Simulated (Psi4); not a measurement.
# PH: frequency calculation (part 1 of 2)

- system: PH, multiplicity 3
- method: HF/6-31G*, UHF (Psi4 1.11)

The geometry was optimised with hf/6-31G*.

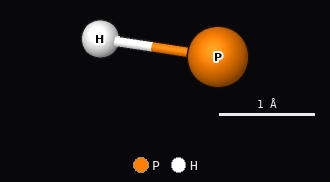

The structure as given in the input (ball-and-stick view, seen at a tilt).

The input (job.in):
```
memory 1600 MB

molecule system {
  0 3
  P      0.000000     0.000000    -0.014047
  H      0.000000     0.000000     1.396391
  symmetry c1
}

set {
  basis 6-31G*
  reference uhf
  puream true
  scf_type pk
  maxiter 100
  rotational_symmetry_number 1
}

result, w = frequencies("scf", return_wfn=True)
```

Run on 1 thread of Intel Xeon @ 2.70GHz, 189 GiB of memory available, shared host.

Command:
```bash
psi4 -i job.in -o job.out -n 1
```

Log:
```
Psi4 1.11 release

gradient() will perform analytic gradient computation.

   => Loading Basis Set <=

    Name: 6-31G*
    Role: ORBITAL
    Keyword: BASIS

         ---------------------------------------------------------
                                   SCF
                              UHF Reference
                        1 Threads,   1525 MiB Core
         ---------------------------------------------------------

  ==> Geometry <==

    Molecular point group: c1
    Full point group: C_inf_v

    Geometry (in Angstrom), charge = 0, multiplicity = 3:

       Center              X                  Y                   Z               Mass
    ------------   -----------------  -----------------  -----------------  -----------------
         P            0.000000000000     0.000000000000    -0.044446659931    30.973761998420
         H            0.000000000000     0.000000000000     1.365991340069     1.007825032230

  Running in c1 symmetry.

  Rotational constants: A = ************  B =      8.68179  C =      8.68179 [cm^-1]
  Rotational constants: A = ************  B = 260273.59571  C = 260273.59571 [MHz]
  Nuclear repulsion =    5.627796585209701

  Charge       = 0
  Multiplicity = 3
  Electrons    = 16
  Nalpha       = 9
  Nbeta        = 7

  ==> Algorithm <==

  SCF Algorithm Type is PK.
  DIIS enabled.
  MOM disabled.
  Fractional occupation disabled.
  Guess Type is SAD.
  Energy threshold   = 1.00e-08
  Density threshold  = 1.00e-08
  Integral threshold = 1.00e-12

  ==> Primary Basis <==

  Basis Set: 6-31G*
    Blend: 6-31G*
    Number of shells: 10
    Number of basis functions: 20
    Number of Cartesian functions: 21
    Spherical Harmonics?: true
    Max angular momentum: 2

  ==> Integral Setup <==

  Using in-core PK algorithm.
   Calculation information:
      Number of atoms:                   2
      Number of AO shells:              10
      Number of primitives:             31
      Number of atomic orbitals:        21
      Number of basis functions:        20

      Integral cutoff                 1.00e-12
      Number of threads:                 1

  Performing in-core PK
  Using 44310 doubles for integral storage.
  We computed 1540 shell quartets total.
  Whereas there are 1540 unique shell quartets.

  ==> DiskJK: Disk-Based J/K Matrices <==

    J tasked:                  Yes
    K tasked:                  Yes
    wK tasked:                  No
    Memory [MiB]:             1144
    Schwarz Cutoff:          1E-12

  Minimum eigenvalue in the overlap matrix is 5.8753680382E-02.
  Reciprocal condition number of the overlap matrix is 1.9538284804E-02.
    Using symmetric orthogonalization.

  ==> Pre-Iterations <==

  SCF Guess: Superposition of Atomic Densities via on-the-fly atomic UHF (no occupation information).

   -------------------------
    Irrep   Nso     Nmo
   -------------------------
     A         20      20
   -------------------------
    Total      20      20
   -------------------------

  ==> Iterations <==

                        Total Energy        Delta E     RMS |[F,P]|

   @UHF iter SAD:  -340.66562174185356   -3.40666e+02   0.00000e+00
   @UHF iter   1:  -341.25017597681324   -5.84554e-01   5.20051e-03 DIIS/ADIIS
   @UHF iter   2:  -341.26205014024868   -1.18742e-02   1.66693e-03 DIIS/ADIIS
   @UHF iter   3:  -341.26350888959593   -1.45875e-03   5.98363e-04 DIIS/ADIIS
   @UHF iter   4:  -341.26374493845890   -2.36049e-04   1.52595e-04 DIIS/ADIIS
   @UHF iter   5:  -341.26376303976383   -1.81013e-05   4.05704e-05 DIIS
   @UHF iter   6:  -341.26376461135942   -1.57160e-06   1.51751e-05 DIIS
   @UHF iter   7:  -341.26376486352120   -2.52162e-07   7.68831e-06 DIIS
   @UHF iter   8:  -341.26376495012562   -8.66044e-08   2.09326e-06 DIIS
   @UHF iter   9:  -341.26376495642779   -6.30217e-09   2.73719e-07 DIIS
   @UHF iter  10:  -341.26376495649134   -6.35509e-11   6.53217e-08 DIIS
   @UHF iter  11:  -341.26376495649453   -3.18323e-12   7.08967e-09 DIIS
  Energy and wave function converged.

  ==> Post-Iterations <==

   @Spin Contamination Metric:   1.969468970E-02
   @S^2 Expected:                2.000000000E+00
   @S^2 Observed:                2.019694690E+00
   @S   Expected:                1.000000000E+00
   @S   Observed:                1.000000000E+00

    Orbital Energies [Eh]
    ---------------------

    Alpha Occupied:

       1A    -79.951005     2A     -7.508429     3A     -5.409043
       4A     -5.409043     5A     -5.394710     6A     -0.853713
       7A     -0.476994     8A     -0.384692     9A     -0.384692

    Alpha Virtual:

      10A      0.184303    11A      0.353177    12A      0.437511
      13A      0.437511    14A      0.448668    15A      0.852521
      16A      0.852521    17A      0.877450    18A      0.877450
      19A      0.917878    20A      1.356863

    Beta Occupied:

       1A    -79.937422     2A     -7.492761     3A     -5.387522
       4A     -5.373539     5A     -5.373539     6A     -0.707550
       7A     -0.430906

    Beta Virtual:

       8A      0.050175     9A      0.050175    10A      0.221951
      11A      0.395929    12A      0.462274    13A      0.529634
      14A      0.529634    15A      0.945143    16A      0.957019
      17A      0.957019    18A      1.001932    19A      1.001932
      20A      1.372726

    Final Occupation by Irrep:
              A
    DOCC [     7 ]
    SOCC [     2 ]
    NA   [     9 ]
    NB   [     7 ]

  @UHF Final Energy:  -341.26376495649453

   => Energetics <=

    Nuclear Repulsion Energy =              5.6277965852097012
    One-Electron Energy =                -483.3075641035709396
    Two-Electron Energy =                 136.4160025618667191
    Total Energy =                       -341.2637649564945264

  UHF NO Occupations:
  HONO-2 :    7  A 1.9905195
  HONO-1 :    8  A 1.0000000
  HONO-0 :    9  A 1.0000000
  LUNO+0 :   10  A 0.0094805
  LUNO+1 :   11  A 0.0004110
  LUNO+2 :   12  A 0.0000004
  LUNO+3 :   13  A 0.0000004

Computation Completed

Properties will be evaluated at   0.000000,   0.000000,   0.000000 [a0]

Properties computed using the SCF density matrix

 Multipole Moments:

 ------------------------------------------------------------------------------------
     Multipole            Electronic (a.u.)      Nuclear  (a.u.)        Total (a.u.)
 ------------------------------------------------------------------------------------

 L = 1.  Multiply by 2.5417464519 to convert [e a0] to [Debye]
 Dipole X            :          0.0000000            0.0000000            0.0000000
 Dipole Y            :          0.0000000            0.0000000            0.0000000
 Dipole Z            :         -1.0418787            1.3214693            0.2795906
 Magnitude           :                                                    0.2795906

 ------------------------------------------------------------------------------------

	total time  =          1 seconds =       0.02 minutes

         ------------------------------------------------------------
                                   SCF GRAD
         ------------------------------------------------------------

  ==> Geometry <==

    Molecular point group: c1
    Full point group: C_inf_v

    Geometry (in Angstrom), charge = 0, multiplicity = 3:

       Center              X                  Y                   Z               Mass
    ------------   -----------------  -----------------  -----------------  -----------------
         P            0.000000000000     0.000000000000    -0.044446659931    30.973761998420
         H            0.000000000000     0.000000000000     1.365991340069     1.007825032230

  Nuclear repulsion =    5.627796585209701

  ==> Basis Set <==

  Basis Set: 6-31G*
    Blend: 6-31G*
    Number of shells: 10
    Number of basis functions: 20
    Number of Cartesian functions: 21
    Spherical Harmonics?: true
    Max angular momentum: 2

  ==> DirectJKGrad: Integral-Direct SCF Gradients <==

    Gradient:                    1
    J tasked:                  Yes
    K tasked:                  Yes
    wK tasked:                  No
    Integrals threads:           1
    Schwarz Cutoff:          1E-12

  -Total Gradient:
     Atom            X                  Y                   Z
    ------   -----------------  -----------------  -----------------
       1       -0.000000000000    -0.000000000000     0.000002212709
       2        0.000000000000     0.000000000000    -0.000002212709

	total time  =          0 seconds =       0.00 minutes

  Based on options and gradient (rms=1.28E-06), recommend projecting translations and projecting rotations.
hessian() will perform analytic frequency computation.

   => Loading Basis Set <=

    Name: 6-31G*
    Role: ORBITAL
    Keyword: BASIS

         ---------------------------------------------------------
                                   SCF
                              UHF Reference
                        1 Threads,   1525 MiB Core
         ---------------------------------------------------------

  ==> Geometry <==

    Molecular point group: c1
    Full point group: C_inf_v

    Geometry (in Angstrom), charge = 0, multiplicity = 3:

       Center              X                  Y                   Z               Mass
    ------------   -----------------  -----------------  -----------------  -----------------
         P            0.000000000000     0.000000000000    -0.044446659931    30.973761998420
         H            0.000000000000     0.000000000000     1.365991340069     1.007825032230

  Running in c1 symmetry.

  Rotational constants: A = ************  B =      8.68179  C =      8.68179 [cm^-1]
  Rotational constants: A = ************  B = 260273.59571  C = 260273.59571 [MHz]
  Nuclear repulsion =    5.627796585209701

  Charge       = 0
  Multiplicity = 3
  Electrons    = 16
  Nalpha       = 9
  Nbeta        = 7

  ==> Algorithm <==

  SCF Algorithm Type is PK.
  DIIS enabled.
  MOM disabled.
  Fractional occupation disabled.
  Guess Type is SAD.
  Energy threshold   = 1.00e-08
  Density threshold  = 1.00e-08
  Integral threshold = 1.00e-12

  ==> Primary Basis <==

  Basis Set: 6-31G*
    Blend: 6-31G*
    Number of shells: 10
    Number of basis functions: 20
    Number of Cartesian functions: 21
    Spherical Harmonics?: true
    Max angular momentum: 2

  ==> Integral Setup <==

  Using in-core PK algorithm.
   Calculation information:
      Number of atoms:                   2
      Number of AO shells:              10
      Number of primitives:             31
      Number of atomic orbitals:        21
      Number of basis functions:        20

      Integral cutoff                 1.00e-12
      Number of threads:                 1

  Performing in-core PK
  Using 44310 doubles for integral storage.
  We computed 1540 shell quartets total.
  Whereas there are 1540 unique shell quartets.

  ==> DiskJK: Disk-Based J/K Matrices <==

    J tasked:                  Yes
    K tasked:                  Yes
    wK tasked:                  No
    Memory [MiB]:             1144
    Schwarz Cutoff:          1E-12

  Minimum eigenvalue in the overlap matrix is 5.8753680382E-02.
  Reciprocal condition number of the overlap matrix is 1.9538284804E-02.
    Using symmetric orthogonalization.

  ==> Pre-Iterations <==

  SCF Guess: Superposition of Atomic Densities via on-the-fly atomic UHF (no occupation information).

   -------------------------
    Irrep   Nso     Nmo
   -------------------------
     A         20      20
   -------------------------
    Total      20      20
   -------------------------

  ==> Iterations <==

                        Total Energy        Delta E     RMS |[F,P]|

   @UHF iter SAD:  -340.66562174185356   -3.40666e+02   0.00000e+00
   @UHF iter   1:  -341.25017597681324   -5.84554e-01   5.20051e-03 DIIS/ADIIS
   @UHF iter   2:  -341.26205014024868   -1.18742e-02   1.66693e-03 DIIS/ADIIS
   @UHF iter   3:  -341.26350888959593   -1.45875e-03   5.98363e-04 DIIS/ADIIS
   @UHF iter   4:  -341.26374493845890   -2.36049e-04   1.52595e-04 DIIS/ADIIS
   @UHF iter   5:  -341.26376303976383   -1.81013e-05   4.05704e-05 DIIS
   @UHF iter   6:  -341.26376461135942   -1.57160e-06   1.51751e-05 DIIS
   @UHF iter   7:  -341.26376486352120   -2.52162e-07   7.68831e-06 DIIS
   @UHF iter   8:  -341.26376495012562   -8.66044e-08   2.09326e-06 DIIS
   @UHF iter   9:  -341.26376495642779   -6.30217e-09   2.73719e-07 DIIS
   @UHF iter  10:  -341.26376495649134   -6.35509e-11   6.53217e-08 DIIS
   @UHF iter  11:  -341.26376495649453   -3.18323e-12   7.08967e-09 DIIS
  Energy and wave function converged.

  ==> Post-Iterations <==

   @Spin Contamination Metric:   1.969468970E-02
   @S^2 Expected:                2.000000000E+00
   @S^2 Observed:                2.019694690E+00
   @S   Expected:                1.000000000E+00
   @S   Observed:                1.000000000E+00

    Orbital Energies [Eh]
    ---------------------

    Alpha Occupied:

       1A    -79.951005     2A     -7.508429     3A     -5.409043
       4A     -5.409043     5A     -5.394710     6A     -0.853713
       7A     -0.476994     8A     -0.384692     9A     -0.384692

    Alpha Virtual:

      10A      0.184303    11A      0.353177    12A      0.437511
      13A      0.437511    14A      0.448668    15A      0.852521
      16A      0.852521    17A      0.877450    18A      0.877450
      19A      0.917878    20A      1.356863

    Beta Occupied:
```

Cost: the Psi4 run behind this (2 atoms in its input) took 3.9 s (wall time) on one thread of Intel Xeon at 2.7 GHz. The machine was shared with other jobs.
